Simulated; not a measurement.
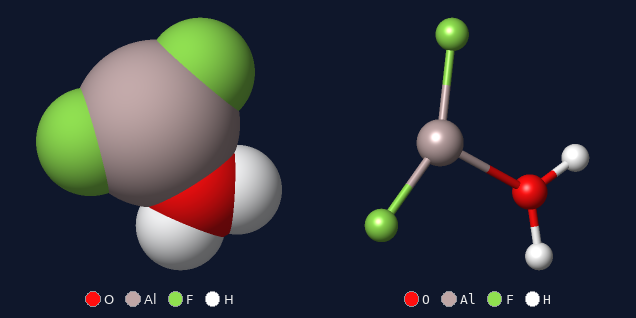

Source: calculation with the program.

The same structure drawn twice, from different directions.

State: charge +1, singlet.

### Give the formula.

AlF2H2O(+), 6 atoms: 1 aluminium, 2 fluorine, 2 hydrogen and 1 oxygen.

### How many atoms are distinct by symmetry?

4: 1 O, 1 Al, 2 F, 2 H.

### Count the bonded pairs by element.

2 Al–F, 2 O–H, 1 Al–O. Sticks follow a distance rule.

### Which point group does it belong to?

C2v.

Run time: the run behind this (6 atoms in its input) took 38 s of wall time on 2 threads of Arm Neoverse V1. The host was shared, so the time is rough. The program was a development build.
